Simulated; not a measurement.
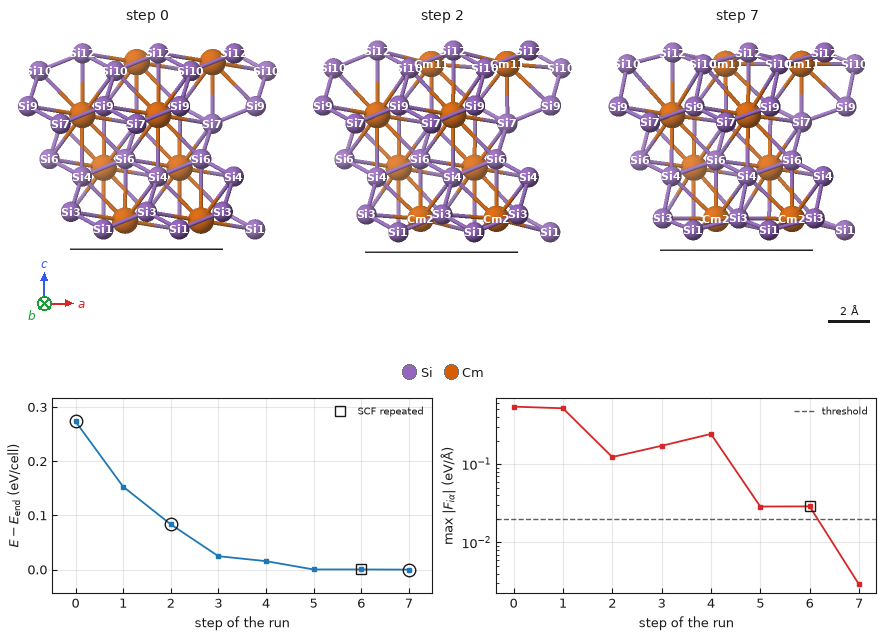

Frames of a relaxation of a slab of composition CmSi₂ (cut from the P6/mmm phase), marked on the history of the run. Style: ball-and-stick. Shown: the 2 × 1 repeat of the cell, outlined in the plane, without the vacuum, along the b axis.

The slab is the (1 0 1) face of CmSi2.

Method: DFT PBE, scalar-relativistic, plane waves, PAW. Settings: plane-wave cutoff 420 eV; k-point mesh 9 × 7 × 1; occupations gaussian; smearing width 0.1 eV; collinear spin; dipole correction; atoms relaxed in a fixed cell; force threshold 0.02 eV/Å; at most 60 steps.

> Describe the path.

The largest moves relative to the structure's centre, 0.42 Å, are those of Si atoms. Largest moves by element: Si 0.42 Å, Cm 0.18 Å. The cell stays as it was. Near-neighbour distances that change, for instance: Cm–Si 3.080 → 3.390 Å, Cm–Si 3.080 → 3.290 Å, Cm–Si 3.080 → 2.920 Å, Cm–Si 3.080 → 2.962 Å. Bond angles that change, for instance: Cm–Si–Si 139.5° → 148.9°, Si–Si–Cm 67.6° → 74.6°, Cm–Si–Si 67.6° → 60.8°. After 6 accepted moves (7 points after the start) the energy has fallen by 0.274 eV per cell of the calculation. Largest force component: 0.54 eV/Å at the start, 0.0029 eV/Å at the end. 1 step only repeated the SCF at the same geometry. The run may lie on a higher electronic state than the lowest, so the end point isn't shown to be the ground-state structure. Cost: 6.4 min on 4 threads of Intel(R) Xeon(R) 6975P-C (Granite Rapids), with other jobs on the host, peak memory 2.6 GiB. From step 0 to 2: Si atoms move most (0.15 Å), energy −0.190 eV per cell of the calculation. From step 2 to 7: Si atoms move most (0.27 Å), energy −83.6 meV per cell of the calculation.
